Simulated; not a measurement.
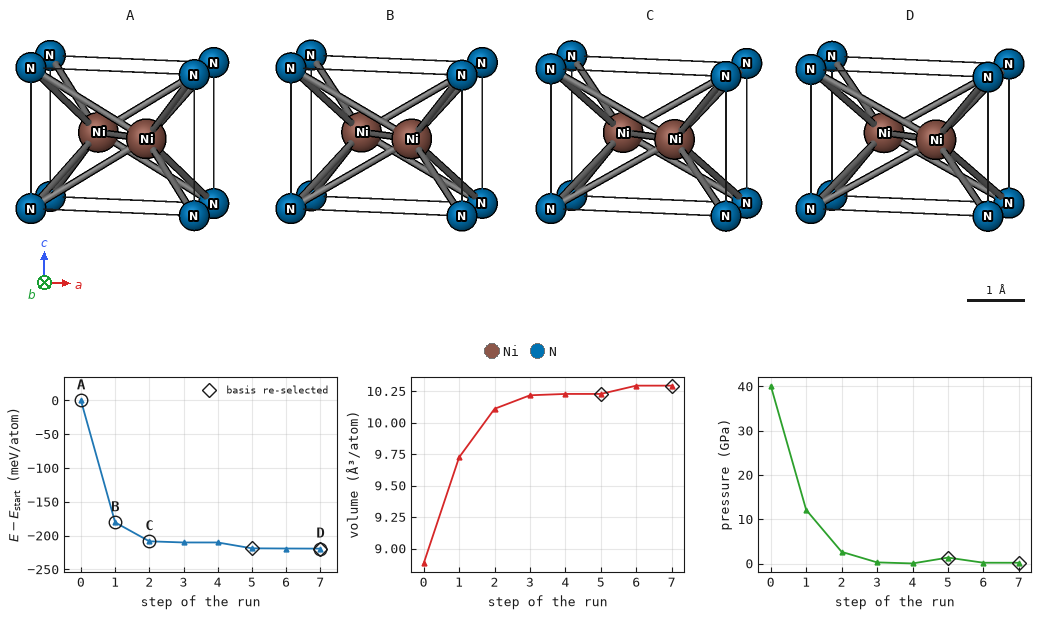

Frames of a relaxation of solid Ni2N (a generated structure, set up in P6/mmm) (coarse preliminary run), marked on the history of the run. Style: ball-and-stick. Shown: the cell of the calculation, from a free direction.

Theory: DFT PBE, scalar-relativistic, plane waves, PAW. Settings: plane-wave cutoff 420 eV; k-point mesh 6 × 6 × 8; occupations gaussian; smearing width 0.1 eV; collinear spin; cell and atoms relaxed; force threshold 0.04 eV/Å; at most 70 steps.

What happens along the run?

No atom moves by more than 0.005 Å relative to the cell. Cell: a = b 3.523 → 3.818 Å (+8.4 %), c 2.479 → 2.446 Å (−1.3 %). Volume +15.9 %. Among the contacts that change: Ni–Ni 2.034 → 2.204 Å, N–Ni 2.382 → 2.521 Å, Ni–Ni 2.479 → 2.446 Å. The space group stays P6/mmm (No. 191). Over 5 accepted moves (7 points after the start) the energy falls by 219 meV per atom. All forces vanish by symmetry, so only the cell relaxes. Pressure: 40.18 GPa at the start and 0.18 GPa at the end. At 2 points the geometry stayed and the basis and grid were re-selected for the new cell (energy shift of 8.7 meV per atom at most each time). Energy changes below include the shifts from bases selected anew. From step 0 to 1: volume +9.5 %, energy −180 meV per atom. From step 1 to 2: volume +4.0 %, energy −28.0 meV per atom. From step 2 to 7: volume +1.8 %, energy −10.8 meV per atom.

| step | E − E(0), meV/atom | pressure, GPa | volume, Å³/atom | note |
| --- | --- | --- | --- | --- |
| 0 | 0.00 | 40.18 | 8.881 |  |
| 1 | -180.41 | 12.11 | 9.724 |  |
| 2 | -208.41 | 2.64 | 10.110 |  |
| 3 | -210.14 | 0.26 | 10.217 |  |
| 4 | -210.13 | 0.02 | 10.228 |  |
| 5 | -218.80 | 1.34 | 10.228 | same geometry, new basis |
| 6 | -219.07 | 0.18 | 10.294 |  |
| 7 | -219.24 | 0.18 | 10.294 | same geometry, new basis |

The PBE cell relaxation behind this (3 atoms in its input) needed 29 s (wall time) on one thread of Arm Neoverse V2, with a peak memory of 0.33 GiB. Command: `dft run input.yaml --threads 1 --pin off --max-ram 2560MiB --backend cpu --events-out ev --progress --plain --runs-dir out`. The host was shared, so the time is rough. The program was a development build.
